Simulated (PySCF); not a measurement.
## Electronic structure of SnAt (charge +1) in real space

```yaml
atoms:
  - { symbol: Sn, position_ang: [0.0000, 0.0000, -1.7206] }
  - { symbol: At, position_ang: [0.0000, 0.0000, 0.9824] }
```

Core potentials replace the inner electrons of Sn and At.

All numbers below come from PBE0/cc-pVDZ(-PP), non-relativistic Hamiltonian with scalar-relativistic core potentials where named, at a bond length of 2.703 Å (PySCF 2.14.0).

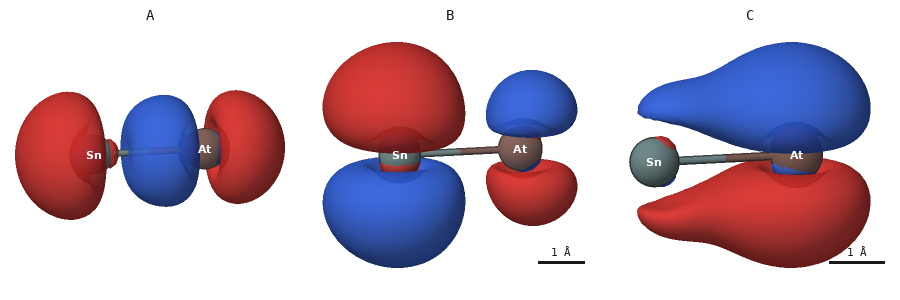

Figure 1. Three frontier orbitals, each drawn at the value that holds 80 % of its norm (red and blue are the two phases), in no order; of a degenerate pair one member is drawn.

**Label each orbital by symmetry, say whether it is occupied, and order them by energy.**

Orbital A: σ, occupied, −13.47 eV; shared between the atoms (Sn 45 %, At 55 %).
Orbital C: π, occupied, −12.93 eV; mainly on At (85 %).
Orbital B: π, empty, −8.60 eV; mainly on Sn (85 %).

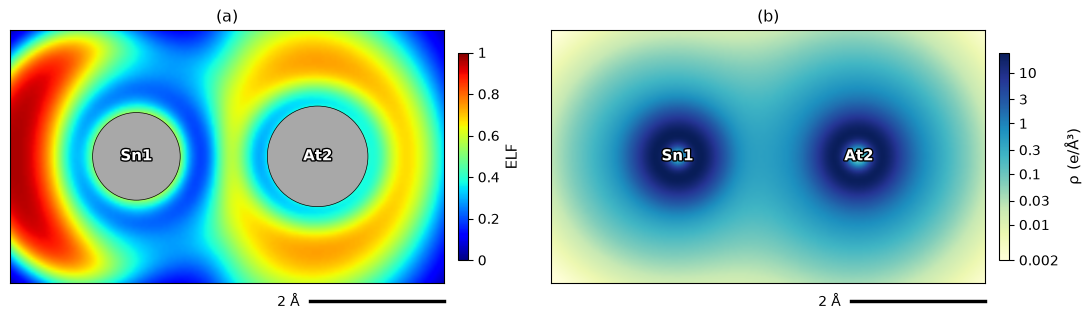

Figure 2. (a) electron localisation function; (b) electron density on a plane that holds the molecular axis. Grey discs cover the atomic cores in the ELF map.

**Read the bonding off the picture.**

The section cuts through Sn and At sites.
Sn–At (2.70 Å): ρ is about 0.47 e/Å³ halfway; the ELF reaches about 0.55 near the midpoint.
